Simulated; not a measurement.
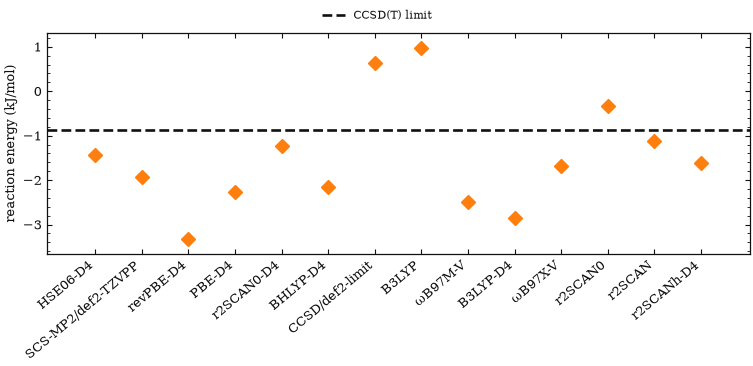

Electronic reaction energy of C₂H₈SeSi (C[SiH2][Se]C) + CH₄S₂ (CSS) → C₂H₈S₂Si (C[SiH2]SSC) + CH₄Se (C[SeH]) (SMILES in brackets) at several levels (functionals in def2-TZVPP unless a basis is named), isolated molecules at PBE0-D4 triple-zeta geometries, minima by their frequencies, no zero-point or thermal terms. The line is frozen-core CCSD(T) at the basis limit (MP2 extrapolated from triple and quadruple zeta, plus CCSD(T) less MP2 in a smaller set). No dispersion term is added to B3LYP, r2SCAN0 and r2SCAN. The distance of SCS-MP2/def2-TZVPP to the limit includes basis error.

> What do zero-point energy and temperature add?

Zero-point change −1.5 kJ/mol; at 298.15 K and 1 bar the CCSD(T) limit plus thermal terms gives an enthalpy of reaction of −2.1 and a free energy of −0.2 kJ/mol (harmonic PBE0-D4 modes, ideal gas).

> Give the values.

```tsv
level	kJ/mol	less CCSD(T) limit
HSE06-D4	−1.4	−0.6
SCS-MP2/def2-TZVPP	−1.9	−1.1
revPBE-D4	−3.3	−2.5
PBE-D4	−2.3	−1.4
r2SCAN0-D4	−1.2	−0.4
BHLYP-D4	−2.1	−1.3
CCSD/def2-limit	0.6	1.5
B3LYP	1.0	1.8
ωB97M-V	−2.5	−1.6
B3LYP-D4	−2.9	−2.0
ωB97X-V	−1.7	−0.8
r2SCAN0	−0.3	0.5
r2SCAN	−1.1	−0.3
r2SCANh-D4	−1.6	−0.8
CCSD(T) limit	−0.9	0.0
```

Known limits of this run: no scalar relativity up to krypton; outer-core shells are correlated without core-valence functions, which makes the correlated values less sure; one conformer of each flexible molecule.
